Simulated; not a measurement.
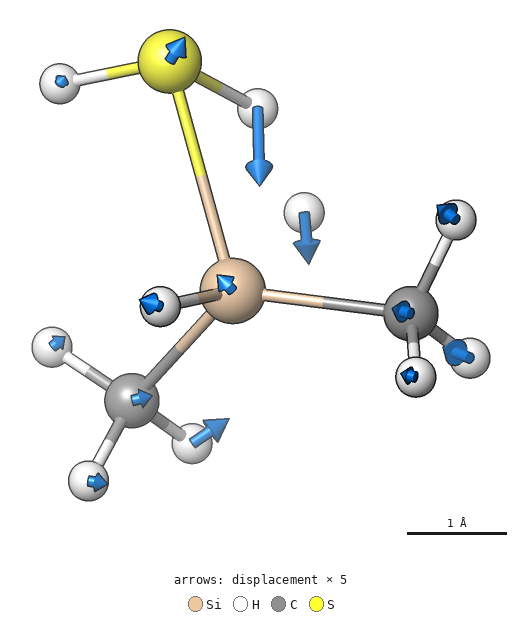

A constrained relaxation of C2H10SSi. The starting structure is drawn; blue arrows show the displacements, 5 times their true length. The two geometries are superimposed by the best rigid fit.

A ball-and-stick model, seen at a tilt.

The reaction that was planned forms Si1–S7, H2–H6 and breaks Si1–H2, H6–S7 (atoms numbered from 1 in input order).

Computed with RKS PBE0-D4/def2-SVP. Set-up: held fixed: the distance between atoms 1 (Si) and 7 (S), the distance between atoms 2 (H) and 6 (H), the distance between atoms 1 (Si) and 2 (H), the distance between atoms 6 (H) and 7 (S), counting from 1; force threshold 0.04 eV/Å; at most 150 steps.

Q: Atoms of which element are displaced furthest, and by how much?

A: Hydrogen: up to 0.19 Å, against 0.06 Å for sulfur.

Q: What happened in the run?

A: After 4 geometry steps the energy has fallen by 3.70 kcal/mol. Largest force component left free by the constraints: 0.65 eV/Å at the start, 0.027 eV/Å at the end. The atom that moves furthest after the best rigid fit is an H atom (0.19 Å). By element the largest moves are H 0.19 Å, S 0.06 Å, C 0.05 Å, Si 0.05 Å. Some distances before and after: H–S 1.325 → 1.353 Å, H–Si 1.495 → 1.515 Å, C–Si 1.900 → 1.881 Å, C–H 1.085 → 1.102 Å. Bond angles that change, for instance: Si–S–H 65.4° → 58.0°, C–Si–C 127.7° → 123.9°, C–Si–S 113.9° → 116.8°. Cost: 16 s on 8 threads of Intel Xeon @ 2.50GHz (shared host).
